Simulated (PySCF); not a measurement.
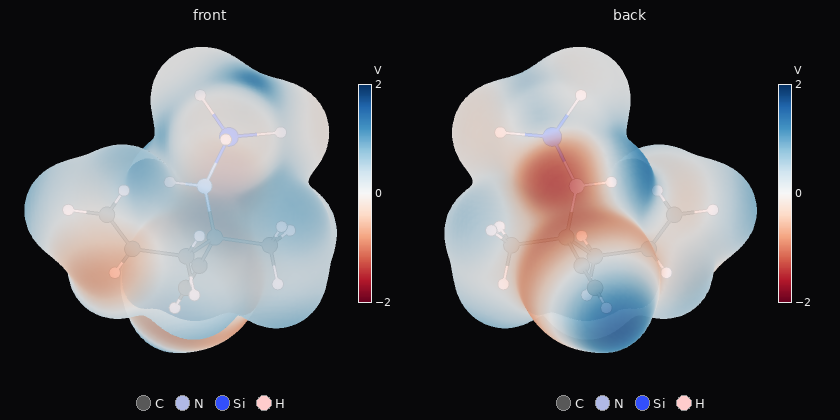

Figure 1: C7H13NSi (SMILES C#C[C@](C)(CC=C)N[SiH3]). The electrostatic potential painted on the density surface at 0.002 e/bohr³, seen from the front and from behind; the colour scale runs from red (negative) to blue (positive).

Geometry: GFN2-xTB.

All numbers below come from PBE0/pcSseg-1, SCF density, gas phase, non-relativistic (PySCF).

```json
{"atom": "C", "x (Å)": "0.4377", "y (Å)": "1.1772", "z (Å)": "-2.8558"}
{"atom": "C", "x (Å)": "0.0200", "y (Å)": "0.8096", "z (Å)": "-1.7962"}
{"atom": "C", "x (Å)": "-0.4641", "y (Å)": "0.3286", "z (Å)": "-0.5047"}
{"atom": "C", "x (Å)": "-1.9653", "y (Å)": "0.6036", "z (Å)": "-0.4140"}
{"atom": "C", "x (Å)": "0.2745", "y (Å)": "1.1022", "z (Å)": "0.6259"}
{"atom": "C", "x (Å)": "1.7454", "y (Å)": "0.8511", "z (Å)": "0.5796"}
{"atom": "C", "x (Å)": "2.3903", "y (Å)": "0.0784", "z (Å)": "1.4344"}
{"atom": "N", "x (Å)": "-0.2041", "y (Å)": "-1.0954", "z (Å)": "-0.4205"}
{"atom": "Si", "x (Å)": "-0.9354", "y (Å)": "-2.2033", "z (Å)": "0.6694"}
{"atom": "H", "x (Å)": "0.7917", "y (Å)": "1.5123", "z (Å)": "-3.7850"}
{"atom": "H", "x (Å)": "-2.4889", "y (Å)": "0.0243", "z (Å)": "-1.1699"}
{"atom": "H", "x (Å)": "-2.3373", "y (Å)": "0.3209", "z (Å)": "0.5671"}
{"atom": "H", "x (Å)": "-2.1625", "y (Å)": "1.6605", "z (Å)": "-0.5793"}
{"atom": "H", "x (Å)": "-0.1342", "y (Å)": "0.7671", "z (Å)": "1.5807"}
{"atom": "H", "x (Å)": "0.0726", "y (Å)": "2.1690", "z (Å)": "0.5041"}
{"atom": "H", "x (Å)": "2.2690", "y (Å)": "1.3159", "z (Å)": "-0.2462"}
{"atom": "H", "x (Å)": "1.8842", "y (Å)": "-0.4003", "z (Å)": "2.2572"}
{"atom": "H", "x (Å)": "3.4491", "y (Å)": "-0.1024", "z (Å)": "1.3564"}
{"atom": "H", "x (Å)": "0.7536", "y (Å)": "-1.2892", "z (Å)": "-0.6759"}
{"atom": "H", "x (Å)": "-0.1597", "y (Å)": "-3.4283", "z (Å)": "0.4961"}
{"atom": "H", "x (Å)": "-2.3386", "y (Å)": "-2.3830", "z (Å)": "0.2887"}
{"atom": "H", "x (Å)": "-0.9085", "y (Å)": "-1.7995", "z (Å)": "2.0872"}
```

Question: Which sites attract a positive test charge, and which a negative one?

Answer: A positive charge is drawn to the negative regions and a negative charge to the positive ones. The most negative region (about −1.3 V) lies over N8, the most positive (about +1.5 V) over H10. N8 is a likely acceptor of a hydrogen bond.

Question: How polar is the molecule by this calculation?

Answer: Its dipole moment is 0.73 D.

Cost: the PBE0/pcSseg-1 NMR shielding run behind this (22 atoms in its input) took 3.2 min of wall time on one thread of Intel Xeon at 2.5 GHz, with a peak memory of 1.1 GiB. The host was shared with other jobs, which can slow a run.
